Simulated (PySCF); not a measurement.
## Run report: C₄H₇O, geometry relaxation

C₄H₇O, multiplicity 2, computed with PBE0-D3(BJ)/def2-SVP geometry optimisation, gas phase (PySCF 2.14.0).

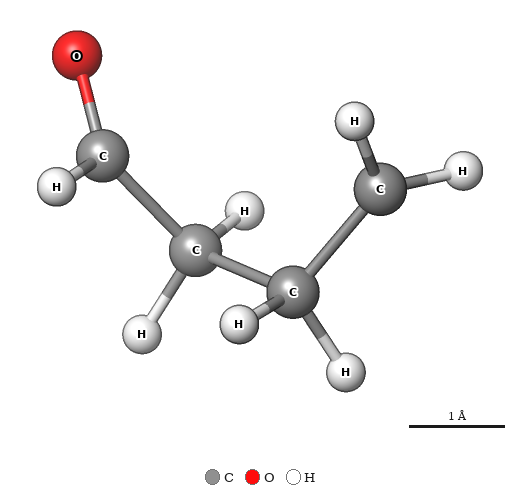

*The input geometry (ball-and-stick view, seen at a tilt).*

Bond lengths as drawn: C–C 1.47 to 1.56 Å, C–H 1.07 to 1.11 Å and C–O 1.20 Å.

### The input
```
{"job": {"xc": "PBE0", "basis": "def2-SVP", "d3": "d3bj", "grid": 1, "kind": "geom"}, "charge": 0, "multiplicity": 2}
C     -1.170116     0.481103     0.979833
C     -0.613228    -0.563553     0.111917
C      0.942241    -0.627379     0.186756
C      1.571035     0.581817    -0.431527
O      2.399745     1.278341     0.083359
H     -1.335134     0.288694     2.021857
H     -1.256598     1.491761     0.631145
H     -0.888555    -0.387367    -0.931015
H     -0.985842    -1.544598     0.415633
H      1.270254    -0.729029     1.221849
H      1.272390    -1.500613    -0.381344
H      1.195530     0.798812    -1.452762
```

The first line tells a small driver script what to run in PySCF; the rest is the geometry in Å.

Launch command:
```bash
OMP_NUM_THREADS=1 python <driver script> task.json out
```

### Log
```
step   0  E = -231.34757548  max force = 0.015709
step   1  E = -231.34924116  max force = 0.002985
step   2  E = -231.34928429  max force = 0.000392
step   3  E = -231.34928530  max force = 0.002430
step   4  E = -231.34931549  max force = 0.001416
step   5  E = -231.34934694  max force = 0.000282
step   6  E = -231.34935447  max force = 0.000652
step   7  E = -231.34941261  max force = 0.001347
step   8  E = -231.34950653  max force = 0.001832
step   9  E = -231.34953572  max force = 0.002198
step  10  E = -231.34958860  max force = 0.001721
step  11  E = -231.34962396  max force = 0.001249
step  12  E = -231.34965433  max force = 0.000634
step  13  E = -231.34971545  max force = 0.001249
step  14  E = -231.34983206  max force = 0.001713
step  15  E = -231.34993956  max force = 0.002324
step  16  E = -231.35017430  max force = 0.004278
step  17  E = -231.35029002  max force = 0.003443
step  18  E = -231.35047972  max force = 0.001213
step  19  E = -231.35050026  max force = 0.000394
step  20  E = -231.35050343  max force = 0.000276
optimisation converged
```

### Trajectory as extended XYZ (Å, eV, eV/Å), 9 of the 21 frames kept, from step=0 to step=20
```
12
Properties=species:S:1:pos:R:3:forces:R:3 step=0 energy=-6295.28818
C    -1.1701    0.4811    0.9798   -0.0853  -0.1778  -0.2355
C    -0.6132   -0.5635    0.1119    0.8078  -0.0667   0.1384
C     0.9422   -0.6274    0.1868   -0.6690   0.2142  -0.0274
C     1.5710    0.5818   -0.4315    0.0780  -0.1820   0.3150
O     2.3998    1.2783    0.0834    0.1496   0.1414   0.0820
H    -1.3351    0.2887    2.0219   -0.1283  -0.0927   0.7533
H    -1.2566    1.4918    0.6311   -0.0914   0.7477  -0.1969
H    -0.8886   -0.3874   -0.9310   -0.1824  -0.0698  -0.3537
H    -0.9858   -1.5446    0.4156   -0.1706  -0.3030  -0.0711
H     1.2703   -0.7290    1.2219    0.2180  -0.0339   0.2635
H     1.2724   -1.5006   -0.3813    0.1924  -0.3318  -0.2043
H     1.1955    0.7988   -1.4528   -0.1190   0.1546  -0.4632
12
Properties=species:S:1:pos:R:3:forces:R:3 step=2 energy=-6295.33468
C    -1.1899    0.5120    0.9677    0.0074   0.0143   0.0145
C    -0.6101   -0.5579    0.1134   -0.0032  -0.0110  -0.0014
C     0.9272   -0.6415    0.1860    0.0039   0.0086  -0.0068
C     1.5978    0.5639   -0.4118    0.0008  -0.0042   0.0053
O     2.4713    1.2013    0.1097   -0.0014  -0.0122  -0.0056
H    -1.3542    0.3406    2.0353    0.0030   0.0082  -0.0160
H    -1.2937    1.5368    0.5999   -0.0047  -0.0202  -0.0020
H    -0.9016   -0.4045   -0.9412    0.0031   0.0004   0.0053
H    -1.0158   -1.5404    0.4061   -0.0021   0.0063  -0.0018
H     1.2864   -0.7644    1.2189   -0.0037  -0.0037  -0.0038
H     1.2663   -1.5172   -0.3991   -0.0061   0.0029   0.0042
H     1.2168    0.8410   -1.4342    0.0031   0.0105   0.0081
12
Properties=species:S:1:pos:R:3:forces:R:3 step=5 energy=-6295.33638
C    -1.1641    0.5964    0.9287   -0.0064   0.0058   0.0070
C    -0.6368   -0.5117    0.0893   -0.0145  -0.0063  -0.0089
C     0.8877   -0.6906    0.1940    0.0129  -0.0092   0.0040
C     1.6468    0.4864   -0.3534   -0.0042   0.0051  -0.0075
O     2.5969    1.0006    0.1694    0.0086   0.0053   0.0061
H    -1.2731    0.4691    2.0091    0.0101   0.0010  -0.0007
H    -1.3138    1.5989    0.5201   -0.0045  -0.0020  -0.0004
H    -0.8991   -0.3449   -0.9701   -0.0003  -0.0022   0.0042
H    -1.1089   -1.4664    0.3776    0.0003   0.0019  -0.0020
H     1.2161   -0.8652    1.2300    0.0015   0.0033  -0.0037
H     1.1907   -1.5708   -0.4045   -0.0029   0.0042   0.0005
H     1.2587    0.8690   -1.3383   -0.0004  -0.0069   0.0014
12
Properties=species:S:1:pos:R:3:forces:R:3 step=8 energy=-6295.34073
C    -1.0398    0.6842    1.0184    0.0563   0.0551   0.0455
C    -0.6716   -0.4558    0.1390   -0.0641   0.0021  -0.0253
C     0.8350   -0.7473    0.1404    0.0614  -0.0817   0.0286
C     1.6281    0.3935   -0.4347   -0.0200   0.0572  -0.0942
O     2.6016    0.8873    0.0640    0.0074  -0.0313   0.0243
H    -0.7647    0.6616    2.0777   -0.0358   0.0064  -0.0229
H    -1.4709    1.6071    0.6237   -0.0329  -0.0316   0.0081
H    -1.0070   -0.2654   -0.8955    0.0060  -0.0280   0.0322
H    -1.1937   -1.3762    0.4655    0.0160   0.0199  -0.0283
H     1.2114   -0.9569    1.1548   -0.0019   0.0099  -0.0379
H     1.0394   -1.6390   -0.4842   -0.0089   0.0491   0.0237
H     1.2320    0.7779   -1.4177    0.0165  -0.0271   0.0463
12
Properties=species:S:1:pos:R:3:forces:R:3 step=10 energy=-6295.34296
C    -1.0504    0.6873    1.0284    0.0506   0.0096  -0.0813
C    -0.6680   -0.4490    0.1464    0.0655   0.0221   0.0661
C     0.8427   -0.7414    0.1363   -0.0391   0.0885   0.0316
C     1.6450    0.3915   -0.4446   -0.0066  -0.0212  -0.0150
O     2.6342    0.8658    0.0430   -0.0155  -0.0259   0.0292
H    -0.7979    0.6749    2.0915    0.0195  -0.0396   0.0248
H    -1.5285    1.5856    0.6338   -0.0358  -0.0015  -0.0064
H    -1.0109   -0.2658   -0.8845    0.0003   0.0210  -0.0353
H    -1.1802   -1.3737    0.4704   -0.0193  -0.0318   0.0158
H     1.2299   -0.9539    1.1433   -0.0013  -0.0149   0.0471
H     1.0357   -1.6295   -0.4911    0.0107  -0.0394  -0.0289
H     1.2483    0.7791   -1.4212   -0.0290   0.0330  -0.0478
12
Properties=species:S:1:pos:R:3:forces:R:3 step=12 energy=-6295.34475
C    -1.0414    0.6888    1.0240    0.0194   0.0263   0.0213
C    -0.6636   -0.4488    0.1465   -0.0297  -0.0298  -0.0273
C     0.8436   -0.7384    0.1379    0.0187  -0.0326  -0.0046
C     1.6415    0.3941   -0.4479    0.0012   0.0255   0.0073
O     2.6315    0.8665    0.0398   -0.0004  -0.0070  -0.0103
H    -0.7827    0.6680    2.0868    0.0000   0.0125  -0.0119
H    -1.5519    1.5734    0.6382   -0.0214  -0.0130   0.0107
H    -1.0072   -0.2685   -0.8864    0.0089   0.0017   0.0127
H    -1.1762   -1.3738    0.4755   -0.0062   0.0112  -0.0094
H     1.2300   -0.9481    1.1476   -0.0010   0.0046  -0.0152
H     1.0376   -1.6300   -0.4881    0.0099   0.0096   0.0159
H     1.2387    0.7879   -1.4223    0.0005  -0.0090   0.0108
12
Properties=species:S:1:pos:R:3:forces:R:3 step=15 energy=-6295.35251
C    -1.0219    0.6945    1.0125   -0.1195  -0.0735   0.0514
C    -0.6409   -0.4531    0.1491    0.0289  -0.0161   0.0029
C     0.8670   -0.7159    0.1338   -0.0147  -0.0668  -0.0067
C     1.6421    0.4250   -0.4665    0.0076   0.0019  -0.0173
O     2.6693    0.8634   -0.0268    0.0170   0.0240  -0.0178
H    -0.6819    0.7264    2.0523    0.0647   0.0449  -0.0298
H    -1.8251    1.3765    0.7258    0.0038   0.0195  -0.0094
H    -1.0019   -0.2952   -0.8821    0.0152   0.0039   0.0127
H    -1.1424   -1.3798    0.4982   -0.0097   0.0297  -0.0259
H     1.2651   -0.9107    1.1424   -0.0036   0.0123  -0.0184
H     1.0821   -1.6107   -0.4815   -0.0084   0.0289   0.0165
H     1.1886    0.8506   -1.4057    0.0186  -0.0088   0.0417
12
Properties=species:S:1:pos:R:3:forces:R:3 step=18 energy=-6295.36721
C    -1.0544    0.6602    1.0031    0.0570  -0.0102   0.0329
C    -0.6316   -0.4858    0.1592   -0.0624   0.0223  -0.0348
C     0.8773   -0.7013    0.1328    0.0084   0.0523   0.0334
C     1.6220    0.4649   -0.4637    0.0267  -0.0290  -0.0163
O     2.6908    0.8625   -0.0877   -0.0194  -0.0071   0.0178
H    -0.4403    0.9738    1.8522   -0.0196   0.0286   0.0076
H    -2.0534    1.0918    0.9049    0.0139  -0.0038  -0.0036
H    -1.0075   -0.3514   -0.8724    0.0027  -0.0089  -0.0057
H    -1.1193   -1.4182    0.5102    0.0026  -0.0316  -0.0078
H     1.2894   -0.8904    1.1364    0.0053  -0.0123   0.0061
H     1.1206   -1.5837   -0.4864    0.0058  -0.0111  -0.0091
H     1.1063    0.9486   -1.3370   -0.0211   0.0107  -0.0204
12
Properties=species:S:1:pos:R:3:forces:R:3 step=20 energy=-6295.36786
C    -1.0469    0.6625    1.0085   -0.0055  -0.0023  -0.0030
C    -0.6352   -0.4834    0.1587    0.0021   0.0004   0.0142
C     0.8739   -0.7041    0.1329    0.0032   0.0007  -0.0012
C     1.6212    0.4586   -0.4655   -0.0003  -0.0059  -0.0037
O     2.6843    0.8622   -0.0805   -0.0012   0.0039   0.0016
H    -0.4407    0.9670    1.8665    0.0042  -0.0010  -0.0015
H    -2.0334    1.1176    0.8942   -0.0013   0.0004   0.0023
H    -1.0104   -0.3440   -0.8723    0.0010   0.0038  -0.0017
H    -1.1236   -1.4180    0.5055   -0.0013   0.0042  -0.0026
H     1.2851   -0.8951    1.1368    0.0005   0.0000  -0.0017
H     1.1153   -1.5879   -0.4862   -0.0041  -0.0001  -0.0011
H     1.1104    0.9355   -1.3468    0.0028  -0.0040  -0.0015
```

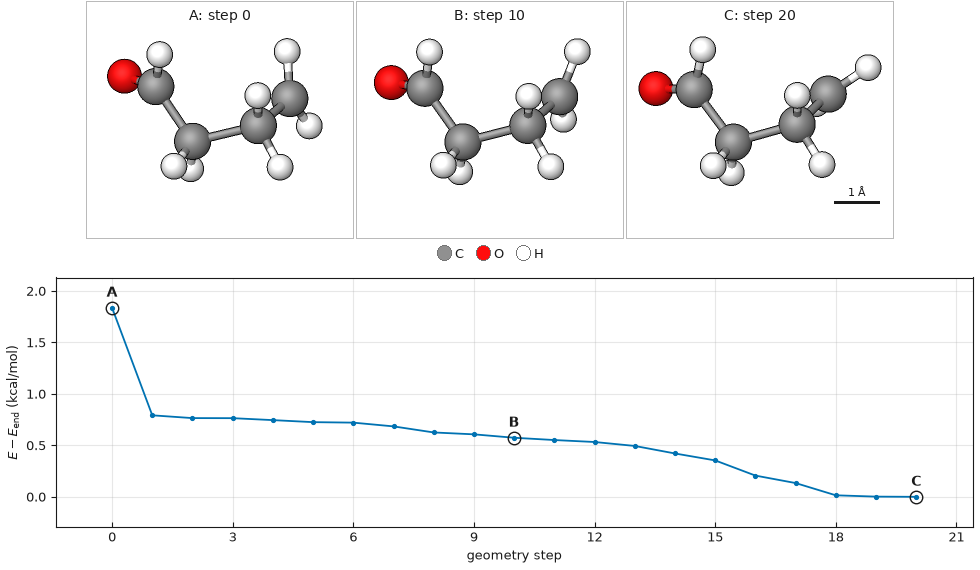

*Frames of the relaxation (ball-and-stick view, seen at a tilt) above the curves, on which the letters mark them (steps are counted from 0).*

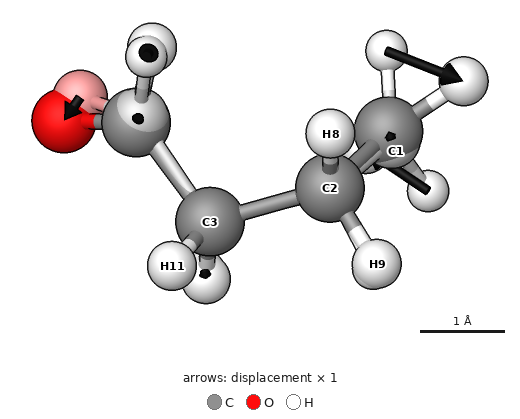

*Start (faint) and end (solid) with the displacements as black arrows, at true length (ball-and-stick view, seen at a tilt). The two geometries are laid on each other by the best rigid fit.*

H7 moves most after the best rigid fit: 1.06 Å. Largest moves by element: H 1.06 Å, O 0.34 Å, C 0.12 Å. Distances before and after: C2–C3 1.559 → 1.525 Å, C1–H6 1.072 → 1.094 Å, C1–C2 1.468 → 1.485 Å, C4–H12 1.110 → 1.125 Å. Among the angles that change: H8–C2–H9 108.9° → 104.4°, H10–C3–H11 109.2° → 106.9°, C3–C2–H8 107.7° → 109.8°. The energy falls by 1.84 kcal/mol in 20 geometry steps. Largest force component: 0.81 eV/Å at the start, 0.014 eV/Å at the end. (Atoms are counted from 1 in the order of the input.)

### Key numbers

```csv
quantity,value
outcome,converged
total energy,−231.350503 hartree
⟨S²⟩,0.755
dipole moment,2.88 D
point group,C1
hardware,"1 CPU thread, shared host"
wall time,1.9 min
peak memory,0.54 GiB
```

Hardware used: one thread of Arm Neoverse V1. The machine was shared with other jobs.
